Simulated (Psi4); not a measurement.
# DSD-PBEP86/cc-pVDZ (density fitting for correlation) run of C2H6BN (SMILES [BH3-]C#[N+]C)

Aim: the vertical ionisation energy of C2H6BN at DSD-PBEP86/cc-pVDZ (density fitting for correlation), from 2 runs. 

Program for the calculation: Psi4 1.11.

1 further run of the same task is left out (set aside as unsound or not needed).

## 1. The system as given

C2H6BN has 10 atoms, charge 0, and is taken as a singlet. SMILES: `[BH3-]C#[N+]C`. The coordinates come from a PBE0-D4/def2-TZVP relaxation.

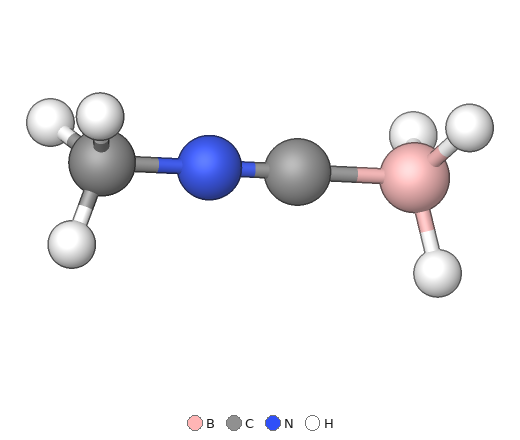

The structure, seen from a chosen angle (boron pink, carbon grey, nitrogen blue, hydrogen white).

## 2. The energy at DSD-PBEP86/cc-pVDZ (density fitting for correlation)

calc.in

```
memory 1600 mb

molecule {
  B     -1.081490     1.190110    -1.304370
  C     -0.280220     0.307620    -0.337860
  N      0.322890    -0.356720     0.389990
  C      1.058250    -1.164470     1.276290
  H     -1.406670     0.471340    -2.224980
  H     -2.032680     1.600560    -0.674520
  H     -0.331540     2.078420    -1.648510
  H      1.114260    -2.181710     0.886430
  H      2.067550    -0.765500     1.386090
  H      0.569650    -1.179670     2.251460
  symmetry c1
  no_reorient
  no_com
}

set basis cc-pVDZ
set reference rks
set puream true
set e_convergence 1e-09
set d_convergence 1e-08
set scf_type pk
set dft_radial_points 99
set dft_spherical_points 590
set num_frozen_docc 4

energy('dsd-pbep86')
```

Run with:

```bash
$ psi4 -i calc.in -o calc.out -n 1
```

calc.out:

```text
Psi4 1.11 release

   => Loading Basis Set <=

    Name: CC-PVDZ
    Role: ORBITAL
    Keyword: BASIS

         ---------------------------------------------------------
                                   SCF
                              RKS Reference
                        1 Threads,   1525 MiB Core
         ---------------------------------------------------------

  ==> Geometry <==

    Molecular point group: c1
    Full point group: C1

    Geometry (in Angstrom), charge = 0, multiplicity = 1:

       Center              X                  Y                   Z               Mass
    ------------   -----------------  -----------------  -----------------  -----------------
         B           -1.081490000000     1.190110000000    -1.304370000000    11.009305360000
         C           -0.280220000000     0.307620000000    -0.337860000000    12.000000000000
         N            0.322890000000    -0.356720000000     0.389990000000    14.003074004430
         C            1.058250000000    -1.164470000000     1.276290000000    12.000000000000
         H           -1.406670000000     0.471340000000    -2.224980000000     1.007825032230
         H           -2.032680000000     1.600560000000    -0.674520000000     1.007825032230
         H           -0.331540000000     2.078420000000    -1.648510000000     1.007825032230
         H            1.114260000000    -2.181710000000     0.886430000000     1.007825032230
         H            2.067550000000    -0.765500000000     1.386090000000     1.007825032230
         H            0.569650000000    -1.179670000000     2.251460000000     1.007825032230

  Running in c1 symmetry.

  Rotational constants: A =      2.31192  B =      0.11726  C =      0.11726 [cm^-1]
  Rotational constants: A =  69309.67734  B =   3515.41944  C =   3515.41826 [MHz]
  Nuclear repulsion =  101.530963560932832

  Charge       = 0
  Multiplicity = 1
  Electrons    = 30
  Nalpha       = 15
  Nbeta        = 15

  ==> Algorithm <==

  SCF Algorithm Type is PK.
  DIIS enabled.
  MOM disabled.
  Fractional occupation disabled.
  Guess Type is SAD.
  Energy threshold   = 1.00e-09
  Density threshold  = 1.00e-08
  Integral threshold = 1.00e-12

  ==> Primary Basis <==

  Basis Set: CC-PVDZ
    Blend: CC-PVDZ
    Number of shells: 42
    Number of basis functions: 86
    Number of Cartesian functions: 90
    Spherical Harmonics?: true
    Max angular momentum: 2

  ==> DFT Potential <==

   => LibXC <=

    Version 7.1.2

   => Composite Functional: DSD-PBEP86 <=

    DSD-PBEP86 SCS Double Hybrid XC Functional (not dispersion corrected)

    Deriv               =              1
    GGA                 =           TRUE
    Meta                =          FALSE

    Exchange Hybrid     =           TRUE
    MP2 Hybrid          =           TRUE

   => Exchange Functionals <=

    0.2800     XC_GGA_X_PBE

   => Exact (HF) Exchange <=

    0.7200               HF

   => Correlation Functionals <=

    0.4400     XC_GGA_C_P86

   => MP2 Correlation <=

    MP2 SCS Hybrid      =           TRUE
    MP2 OS Alpha        =       0.510000
    MP2 SS Alpha        =       0.360000

   => LibXC Density Thresholds  <==

    XC_GGA_C_P86:  1.00E-15
    XC_GGA_X_PBE:  1.00E-15

   => Molecular Quadrature <=

    Radial Scheme          =       TREUTLER
    Pruning Scheme         =           NONE
    Nuclear Scheme         =       TREUTLER

    Blocking Scheme        =         OCTREE
    BS radius alpha        =              1
    Pruning alpha          =              1
    Radial Points          =             99
    Spherical Points       =            590
    Total Points           =         553959
    Total Blocks           =           3941
    Max Points             =            256
    Max Functions          =             86
    Weights Tolerance      =       1.00E-15

  ==> Integral Setup <==

  Using in-core PK algorithm.
   Calculation information:
      Number of atoms:                  10
      Number of AO shells:              42
      Number of primitives:            118
      Number of atomic orbitals:        90
      Number of basis functions:        86

      Integral cutoff                 1.00e-12
      Number of threads:                 1

  Performing in-core PK
  Using 13998822 doubles for integral storage.
  We computed 379779 shell quartets total.
  Whereas there are 408156 unique shell quartets.

  ==> DiskJK: Disk-Based J/K Matrices <==

    J tasked:                  Yes
    K tasked:                  Yes
    wK tasked:                  No
    Memory [MiB]:              417
    Schwarz Cutoff:          1E-12

  Cached 50.0% of DFT collocation blocks in 0.552 [GiB].

  Minimum eigenvalue in the overlap matrix is 3.8400247758E-03.
  Reciprocal condition number of the overlap matrix is 7.7341960480E-04.
    Using symmetric orthogonalization.

  ==> Pre-Iterations <==

  SCF Guess: Superposition of Atomic Densities via on-the-fly atomic UHF (no occupation information).

   -------------------------
    Irrep   Nso     Nmo
   -------------------------
     A         86      86
   -------------------------
    Total      86      86
   -------------------------

  ==> Iterations <==

                        Total Energy        Delta E     RMS |[F,P]|

   @RKS iter SAD:  -157.89864547126055   -1.57899e+02   0.00000e+00
   @RKS iter   1:  -158.65085824690254   -7.52213e-01   4.15385e-03 ADIIS/DIIS
   @RKS iter   2:  -158.72812697996622   -7.72687e-02   1.73531e-03 ADIIS/DIIS
   @RKS iter   3:  -158.74136115945686   -1.32342e-02   5.17814e-04 ADIIS/DIIS
   @RKS iter   4:  -158.74222159961320   -8.60440e-04   2.84715e-04 ADIIS/DIIS
   @RKS iter   5:  -158.74252430546645   -3.02706e-04   3.44463e-05 DIIS
   @RKS iter   6:  -158.74253113493020   -6.82946e-06   1.10335e-05 DIIS
   @RKS iter   7:  -158.74253175139594   -6.16466e-07   1.65980e-06 DIIS
   @RKS iter   8:  -158.74253178071208   -2.93161e-08   3.58226e-07 DIIS
   @RKS iter   9:  -158.74253177853308    2.17901e-09   9.42773e-08 DIIS
   @RKS iter  10:  -158.74253177857688   -4.37979e-11   2.01383e-08 DIIS
   @RKS iter  11:  -158.74253178171267   -3.13580e-09   2.28434e-09 DIIS
   @RKS iter  12:  -158.74253178171259    8.52651e-14   3.44363e-10 DIIS
  Energy and wave function converged.

  ==> Post-Iterations <==

   Electrons on quadrature grid:
      Ntotal   =   30.0000003933 ; deviation = 3.933e-07

    Orbital Energies [Eh]
    ---------------------

    Doubly Occupied:

       1A    -15.218410     2A    -10.975744     3A    -10.965102
       4A     -7.216985     5A     -1.222999     6A     -0.987628
       7A     -0.742090     8A     -0.686352     9A     -0.623197
      10A     -0.623191    11A     -0.488553    12A     -0.488553
      13A     -0.458622    14A     -0.369220    15A     -0.369216

    Virtual:

      16A      0.090962    17A      0.090971    18A      0.109093
      19A      0.192072    20A      0.192090    21A      0.205180
      22A      0.231194    23A      0.271137    24A      0.275331
      25A      0.275350    26A      0.333295    27A      0.400267
      28A      0.400268    29A      0.458565    30A      0.501435
      31A      0.501466    32A      0.664473    33A      0.664493
      34A      0.667577    35A      0.718211    36A      0.718215
      37A      0.755605    38A      0.760083    39A      0.760101
      40A      0.812906    41A      0.864203    42A      0.903390
      43A      0.903399    44A      0.949120    45A      0.949156
      46A      1.005269    47A      1.132157    48A      1.192590
      49A      1.192642    50A      1.242079    51A      1.314574
      52A      1.314703    53A      1.477524    54A      1.477550
      55A      1.511598    56A      1.517801    57A      1.550958
      58A      1.553831    59A      1.553861    60A      1.616253
      61A      1.694886    62A      1.720829    63A      1.720839
      64A      1.764253    65A      1.764513    66A      1.852763
      67A      1.962617    68A      1.986800    69A      1.987018
      70A      2.005757    71A      2.005912    72A      2.115486
      73A      2.287955    74A      2.288144    75A      2.329019
      76A      2.329041    77A      2.470393    78A      2.470441
      79A      2.487950    80A      2.583773    81A      2.614991
      82A      2.615140    83A      2.941715    84A      3.000142
      85A      3.000204    86A      3.492081

    Final Occupation by Irrep:
              A
    DOCC [    15 ]
    NA   [    15 ]
    NB   [    15 ]

  @RKS Final Energy:  -158.74253178171259

   => Energetics <=

    Nuclear Repulsion Energy =            101.5309635609328325
    One-Electron Energy =                -412.7756751550844569
    Two-Electron Energy =                 159.3480019948714812
    DFT Exchange-Correlation Energy =      -6.8458221824324301
    Empirical Dispersion Energy =           0.0000000000000000
    VV10 Nonlocal Energy =                  0.0000000000000000
    Total Energy =                       -158.7425317817125858

Computation Completed

Properties will be evaluated at   0.000000,   0.000000,   0.000000 [a0]

Properties computed using the SCF density matrix

 Multipole Moments:

 ------------------------------------------------------------------------------------
     Multipole            Electronic (a.u.)      Nuclear  (a.u.)        Total (a.u.)
 ------------------------------------------------------------------------------------

 L = 1.  Multiply by 2.5417464519 to convert [e a0] to [Debye]
 Dipole X            :         -1.4412107            2.8374805            1.3962698
 Dipole Y            :          1.6084544           -3.1447877           -1.5363333
 Dipole Z            :         -1.7453598            3.4291537            1.6837939
 Magnitude           :                                                    2.6730229

 ------------------------------------------------------------------------------------

	total time  =         20 seconds =       0.33 minutes

   => Loading Basis Set <=

    Name: (CC-PVDZ AUX)
    Role: RIFIT
    Keyword: DF_BASIS_MP2

	 --------------------------------------------------------
	                          DF-MP2
	      2nd-Order Density-Fitted Moller-Plesset Theory
	              RMP2 Wavefunction,   1 Threads

	 --------------------------------------------------------

   => Auxiliary Basis Set <=

  Basis Set: (CC-PVDZ AUX)
    Blend: CC-PVDZ-RI
    Number of shells: 108
    Number of basis functions: 308
    Number of Cartesian functions: 354
    Spherical Harmonics?: true
    Max angular momentum: 3

	 --------------------------------------------------------
	                 NBF =    86, NAUX =   308
	 --------------------------------------------------------
	   CLASS    FOCC     OCC    AOCC    AVIR     VIR    FVIR
	   PAIRS       4      15      11      71      71       0
	 --------------------------------------------------------

	-----------------------------------------------------------
	 ==================> DF-MP2 Energies <====================
	-----------------------------------------------------------
	 Reference Energy          =    -158.7425317817125858 [Eh]
	 Singles Energy            =      -0.0000000000000000 [Eh]
	 Same-Spin Energy          =      -0.1416957110334455 [Eh]
	 Opposite-Spin Energy      =      -0.4566769911573348 [Eh]
	 Correlation Energy        =      -0.5983727021907803 [Eh]
	 Total Energy              =    -159.3409044839033584 [Eh]
	-----------------------------------------------------------
	 ================> DF-SCS-MP2 Energies <==================
	-----------------------------------------------------------
	 SCS Same-Spin Scale       =       0.3600000000000000 [-]
	 SCS Opposite-Spin Scale   =       0.5100000000000000 [-]
	 SCS Same-Spin Energy      =      -0.0510104559720404 [Eh]
	 SCS Opposite-Spin Energy  =      -0.2329052654902408 [Eh]
	 SCS Correlation Energy    =      -0.5952442930666170 [Eh]
	 SCS Total Energy          =    -159.3377760747792138 [Eh]
	-----------------------------------------------------------

    DSD-PBEP86 Energy Summary
    -------------------------
    DFT Reference Energy                  =  -158.7425317817125858
    Scaled MP2 Correlation                =    -0.2839157214622812
    @Final double-hybrid DFT total energy =  -159.0264475031748646

	total time  =          0 seconds =       0.00 minutes

    Psi4 run time: 0:00:20.46
```

Wall time 22 s (1 thread of Intel Xeon Platinum 8375C at 2.90GHz (Ice Lake), shared host); peak memory 0.95 GiB.

[end of part 1 of 2]
